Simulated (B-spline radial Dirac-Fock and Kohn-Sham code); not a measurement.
Es⁴⁺ ([Rn] 5f9). The calculation used Thomson × f² and Klein–Nishina × S on Dirac–Fock densities, without anomalous dispersion (a B-spline radial atomic code).

Predict the main features of the following plot. Coherent and incoherent photon scattering cross sections against photon energy, computed at the marked points and joined by straight lines.

Coherent scattering falls from 5870 b at 1.00 keV to 6.93 b at 500 keV. Incoherent scattering is largest at 50.0 keV among the points computed (35.6 b), and it overtakes the coherent part between 200 keV and 500 keV.

The result:

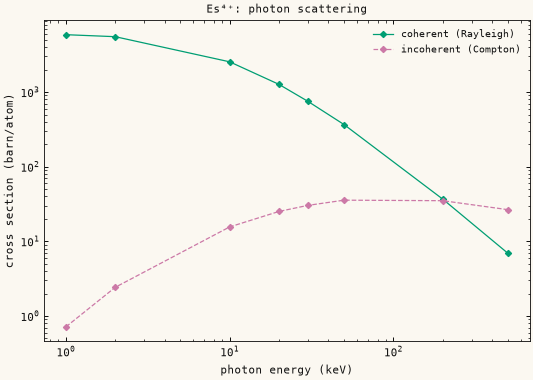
